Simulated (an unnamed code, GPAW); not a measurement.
# A Nb chain with an H atom bridging one bond: transmission at several levels, part 2 of 2

Wanted: the zero-bias transmission of a Nb chain with an H atom bridging one bond on a ladder of levels, with run times.

GPAW 26.7.0 and the unnamed code; GPAW LCAO, PAW setups; Landauer transmission from Green's functions with principal layers (ASE), zero bias.

So far, transmission at the Fermi level (one spin): step 3 (GPAW, dzp, PBE, GPAW) 5.46; step 4 (basis szp(dzp), PBE, GPAW) 5.46; step 5 (basis sz(dzp), PBE, GPAW) 5.45; step 6 (LDA) 5.47.

### 9. Potential alignment off

Without the shift, lead and junction are matched by their Fermi levels alone.

This step: GPAW LCAO, PAW setups; Landauer transmission from Green's functions with principal layers (ASE), zero bias (GPAW 26.7.0).

Input file run.py:

```python
import json
import numpy as np
from ase import Atoms
from ase.transport.calculators import TransportCalculator
from gpaw import GPAW, FermiDirac
from gpaw.lcao.tools import get_lcao_hamiltonian
from scipy.linalg import eigh

# The junction with lead layers at both ends, along the third cell vector
device = Atoms(
    ['Nb', 'Nb', 'Nb', 'Nb', 'Nb', 'Nb', 'Nb', 'H', 'Nb', 'Nb', 'Nb', 'Nb', 'Nb', 'Nb', 'Nb'],
    positions=[
        [4.50000, 4.50000, 1.17500],
        [4.50000, 4.50000, 3.52500],
        [4.50000, 4.50000, 5.87500],
        [4.50000, 4.50000, 8.22500],
        [4.50000, 4.50000, 10.57500],
        [4.50000, 4.50000, 12.92500],
        [4.50000, 4.50000, 15.27500],
        [5.04772, 4.50000, 16.55000],
        [4.50000, 4.50000, 17.82500],
        [4.50000, 4.50000, 20.17500],
        [4.50000, 4.50000, 22.52500],
        [4.50000, 4.50000, 24.87500],
        [4.50000, 4.50000, 27.22500],
        [4.50000, 4.50000, 29.57500],
        [4.50000, 4.50000, 31.92500]],
    cell=[[9.0, 0.0, 0.0], [0.0, 9.0, 0.0], [0.0, 0.0, 33.1]],
    pbc=True)

# One principal layer of the lead: the first 5 atoms of the device
lead = Atoms(
    ['Nb', 'Nb', 'Nb', 'Nb', 'Nb'],
    positions=[
        [4.50000, 4.50000, 1.17500],
        [4.50000, 4.50000, 3.52500],
        [4.50000, 4.50000, 5.87500],
        [4.50000, 4.50000, 8.22500],
        [4.50000, 4.50000, 10.57500]],
    cell=[[9.0, 0.0, 0.0], [0.0, 9.0, 0.0], [0.0, 0.0, 11.75]],
    pbc=True)

settings = dict(mode='lcao', basis='dzp', xc='PBE', h=0.2,
                occupations=FermiDirac(0.1), maxiter=250,
                mixer=dict(beta=0.1, nmaxold=8, weight=100.0),
                convergence=dict(density=0.0001))
energies = np.arange(-3, 3 + 1e-9, 0.075)
eta = 0.0001
n1, n2 = 1, 1
# k and -k transmit alike, so half of the mesh across the current serves
mesh = [(i, j) for i in range(n1) for j in range(n2) if (i, j) <= (-i % n1, -j % n2)]
weights = np.array([1 if (i, j) == (-i % n1, -j % n2) else 2 for i, j in mesh]) / (n1 * n2)

# [... helper functions left out ...]
fermi_lead = ground_state(lead, (1, 1, 10), 'lead.txt')
fermi_device = ground_state(device, (1, 1, 3), 'device.txt')
# [... loop over the mesh left out, but for ...]
        # Lead and device are aligned by their Fermi levels alone
        shift = 0.0
# [...]
kT = 8.617333e-5 * 200
bias = [0.1, 0.2, 0.5, 1.0, 1.5, 2.0]
# [... integrals and printing left out ...]
```

Started as:

```bash
$ OMP_NUM_THREADS=1 OPENBLAS_NUM_THREADS=2 python run.py
```

The program printed:

```text
basis functions: device 411, principal layer 145
Fermi level: lead -2.3976 eV, device -2.4033 eV; lead shifted by 0.0000 eV
largest coupling past the next layer 3.08e-07 eV, largest misfit of the first layer 0.038 eV
  E-E_F (eV)   T (one spin)  [channel counts left out]
    -3.000    1.5560e-03
    -2.925    1.0243e-02
    -2.850    3.9550e-02
    -2.775    1.2138e-01
    -2.700    3.2489e-01
    -2.625    7.4642e-01
    -2.550    1.9276e+00
    -2.475    2.0820e+00
    -2.400    2.1295e+00
    -2.325    2.1602e+00
    -2.250    2.1864e+00
    -2.175    2.2106e+00
    -2.100    2.2370e+00
    -2.025    2.2609e+00
    -1.950    2.2833e+00
    -1.875    2.3041e+00
[...]
2.475    1.6337e+00
     2.550    1.6084e+00
     2.625    1.5787e+00
     2.700    1.5436e+00
     2.775    1.5013e+00
     2.850    1.4480e+00
     2.925    1.3744e+00
     3.000    1.2515e+00
conductance at 200 K: 5.4467 G0 a cell; thermopower -0.3193 uV/K
current from the zero-bias T(E) at 0.1 V: 42.188 uA
current from the zero-bias T(E) at 0.2 V: 84.307 uA
current from the zero-bias T(E) at 0.5 V: 209.09 uA
current from the zero-bias T(E) at 1.0 V: 391.54 uA
current from the zero-bias T(E) at 1.5 V: 562.7 uA
current from the zero-bias T(E) at 2.0 V: 733.49 uA
```

This step gave:

```
conductance                                    : 5.447 G₀
largest coupling past the next principal layer : 3.08e-7 eV
largest misfit of the first principal layer    : 0.03770 eV
shift that aligns the lead                     : 0 eV
transmission at the Fermi level (one spin)     : 5.450
```

One spin. The transmission, zone mean by energy, zero at the Fermi level:

```tsv
energy (eV)	transmission, zone mean
-3.000	0.00156
-2.475	2.08
-2.025	2.26
-1.500	2.37
-0.975	3.44
-0.525	3.46
0.000	5.45
0.300	5.48
0.525	5.40
0.975	5.48
1.500	4.94
2.025	1.73
2.475	1.63
3.000	1.25
```

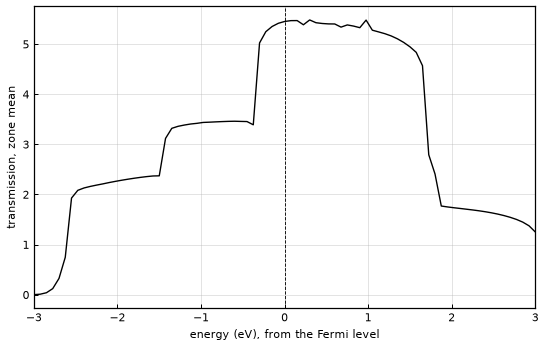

Transmission, zone mean, plotted against energy.

Not self-consistent under bias; the bias window is split evenly. The current through one cell, from the zero-bias transmission by bias:

```tsv
bias (V)	current through one cell, from the zero-bias transmission (mA)
0.100	0.0422
0.200	0.0843
0.500	0.209
1.000	0.392
1.500	0.563
2.000	0.733
```

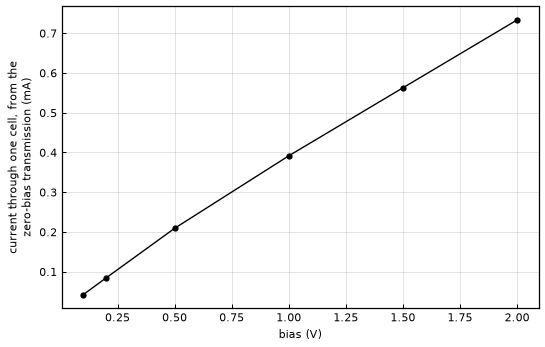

Current through one cell, from the zero-bias transmission, plotted against bias.

The transmission of the three most open eigenchannels by energy, zero at the Fermi level:

```tsv
energy (eV)	channel 1	channel 2	channel 3
-3.000	0.00155	8.2e-6	0
-2.475	0.996	0.978	0.108
-2.025	0.996	0.987	0.278
-1.500	0.995	0.984	0.393
-0.975	0.992	0.973	0.968
-0.525	0.994	0.975	0.952
0.000	0.997	0.990	0.974
0.525	0.991	0.970	0.943
0.975	0.996	0.989	0.971
1.500	0.996	0.977	0.920
2.025	0.885	0.850	8.2e-6
2.475	0.819	0.815	8.0e-6
3.000	0.790	0.461	7.4e-6
```

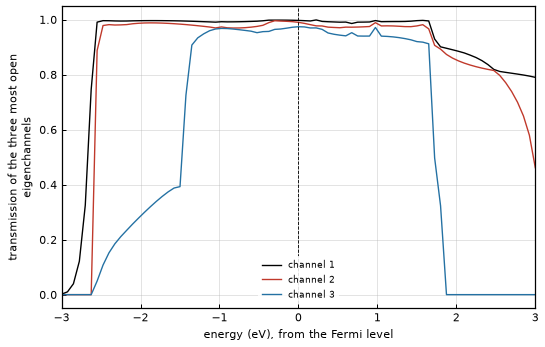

Transmission of the three most open eigenchannels against energy.

The conductance equals that of the dzp run to 0.2 %.

### 10. Broadening 0.001, potential alignment off, SCF mesh 1×1×1

The broadening keeps the Green's functions finite; too large a value absorbs electrons where channels are open and leaks them where none are. Without the shift, lead and junction are matched by their Fermi levels alone. The SCF mesh sets the Fermi level of the repeated cell.

run.py, as its differences from that of step 9:

```diff
@@ -47,3 +47,3 @@
 energies = np.arange(-3, 3 + 1e-9, 0.075)
-eta = 0.0001
+eta = 0.001
 n1, n2 = 1, 1
@@ -55,3 +55,3 @@
 fermi_lead = ground_state(lead, (1, 1, 10), 'lead.txt')
-fermi_device = ground_state(device, (1, 1, 3), 'device.txt')
+fermi_device = ground_state(device, (1, 1, 1), 'device.txt')
 # [... loop over the mesh left out, but for ...]
```

The program printed:

```text
basis functions: device 411, principal layer 145
Fermi level: lead -2.3976 eV, device -2.3741 eV; lead shifted by 0.0000 eV
largest coupling past the next layer 3.08e-07 eV, largest misfit of the first layer 0.190 eV
  E-E_F (eV)   T (one spin)  [channel counts left out]
    -3.000    2.3702e-02
    -2.925    6.4996e-02
    -2.850    1.8383e-01
    -2.775    5.0459e-01
    -2.700    9.4507e-01
    -2.625    5.4061e-01
    -2.550    1.7194e+00
    -2.475    2.0585e+00
    -2.400    2.1105e+00
    -2.325    2.1836e+00
    -2.250    2.2380e+00
    -2.175    2.2492e+00
    -2.100    2.2485e+00
    -2.025    2.2584e+00
    -1.950    2.2798e+00
    -1.875    2.3041e+00
[...]
2.475    1.6009e+00
     2.550    1.5996e+00
     2.625    1.5900e+00
     2.700    1.5589e+00
     2.775    1.4836e+00
     2.850    1.3344e+00
     2.925    1.1171e+00
     3.000    9.2396e-01
conductance at 200 K: 5.4 G0 a cell; thermopower -0.552 uV/K
current from the zero-bias T(E) at 0.1 V: 41.805 uA
current from the zero-bias T(E) at 0.2 V: 83.451 uA
current from the zero-bias T(E) at 0.5 V: 206.8 uA
current from the zero-bias T(E) at 1.0 V: 388.11 uA
current from the zero-bias T(E) at 1.5 V: 557.22 uA
current from the zero-bias T(E) at 2.0 V: 725.5 uA
```

The run finished with changed settings (eta = 0.001, align = false and scf_mesh = [1, 1, 1]); it serves as a test.

The two runs compared:

```tsv
quantity	this run	sound run	difference
conductance (G₀)	5.4000	5.4517	-0.0517
largest misfit of the first principal layer (eV)	0.18987	0.024094	0.166
shift that aligns the lead (eV)	0	0.012352	-0.0124
transmission at the Fermi level (one spin)	5.4098	5.4559	-0.0461
```

The two runs differ clearly in the largest misfit of the first principal layer: 0.190 eV against 0.0241 eV.

### 11. Summary of results

```
conductance                                        : 5.45 G₀
transmission at the Fermi level, mean of the spins : 5.46
thermopower                                        : about 0 (under 1.5 μV/K)
```

In the dzp basis the junction conducts 5.45 G₀ at 200 K, with T = 5.46 a spin at the Fermi level; the sz basis reaches that conductance within 10 %. At the Fermi level the three most open eigenchannels pass 1.00, 0.99 and 0.97. Measured against the first run (dzp), the nearest curve is that of dzp-LDA (r.m.s. 0.27) and the farthest that of sz (0.51). The geometry was built from estimated bond lengths and not relaxed, so the numbers describe this model structure. The run had no spin polarisation, so a magnetic state, which chains and small molecules with open shells often have, wasn't tested. An evenly spaced straight chain is an idealisation: free chains tend to dimerise, zigzag or, where a band edge lies near the Fermi level, turn magnetic. The currents use the zero-bias T(E) throughout, which holds only while the bias is small against the distance to the nearest feature. The energy step is wider than the thermal energy, so the conductance and thermopower rest on interpolation of T(E).

[Logs are printed without paths, hosts, clocks, repeated set-up lines and the standing remarks that a program may print on its own settings, such as how far it seeks lower states.]

[Hosts, paths, dates, database ids (printed as entryN), source tags and the programs' standing remarks are cut or masked in the printed files.]
